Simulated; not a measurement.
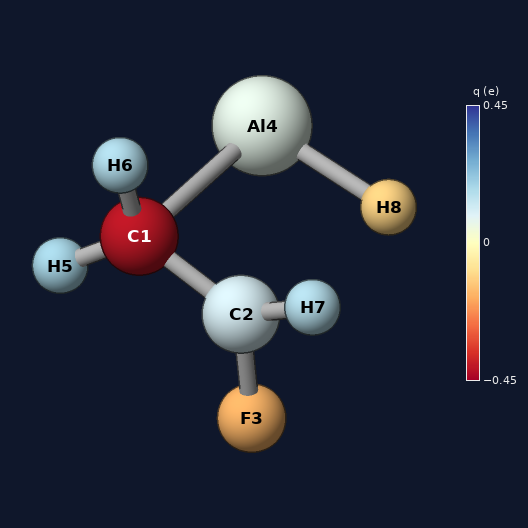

Atoms are coloured by their Mulliken charges. Computed geometry: PBE0-D4/def2-TZVP optimisation. No frequency run is at hand to confirm it as a minimum. Method: RKS PBE0-D4/def2-TZVP.

List the Mulliken charges.

```json
{"atom": "C1", "value (e)": "−0.40"}
{"atom": "C2", "value (e)": "0.10"}
{"atom": "F3", "value (e)": "−0.16"}
{"atom": "Al4", "value (e)": "0.07"}
{"atom": "H5", "value (e)": "0.18"}
{"atom": "H6", "value (e)": "0.17"}
{"atom": "H7", "value (e)": "0.16"}
{"atom": "H8", "value (e)": "−0.11"}
```

Mulliken values depend strongly on the basis set and can even reverse the polarity of a bond.

Timing: the PBE0-D4/def2-TZVP run behind this (8 atoms in its input) took 45 s on 2 threads of Arm Neoverse V1. The host was shared, so the time is rough. The program was a development build.
